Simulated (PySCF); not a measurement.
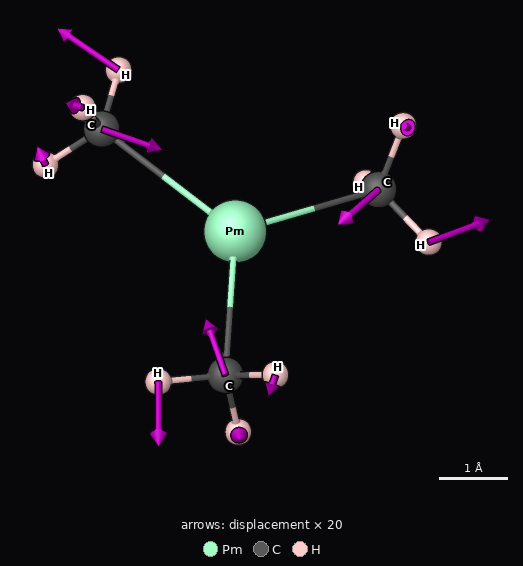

This is a relaxation of C3H9Pm. The starting structure is drawn; purple arrows show the displacements, magnified 20 times. The two geometries are superimposed by the best rigid fit.

A ball-and-stick model, seen at a tilt.

Theory: PySCF, RKS PBE0, Pm lcecp-1-SVP with ECP50, C def2-SVP, H def2-SVP; non-relativistic Hamiltonian with scalar-relativistic core potentials; density fitting. (symmetry kept (C3h))

Q: What did the optimiser do to the structure, and how much energy did it gain?

A: The energy falls by 0.148 eV in 8 geometry steps. Largest force component: 1.5 eV/Å at the start, 0.005 eV/Å at the end. The largest moves after the best rigid fit, 0.057 Å, are those of H atoms. By element the largest moves are H 0.057 Å, C 0.050 Å. Pm stays in place. Near-neighbour distances that change, for instance: C–Pm 2.499 → 2.453 Å, C–H 1.090 → 1.110 Å. Among the angles between lasting bonds that change: Pm–C–H 109.5° → 115.3°, H–C–H 109.5° → 104.6°, H–C–H 109.5° → 105.9°. Cost: 49 s on 2 threads of Arm Neoverse V1 (shared host), peak memory 1.6 GiB.
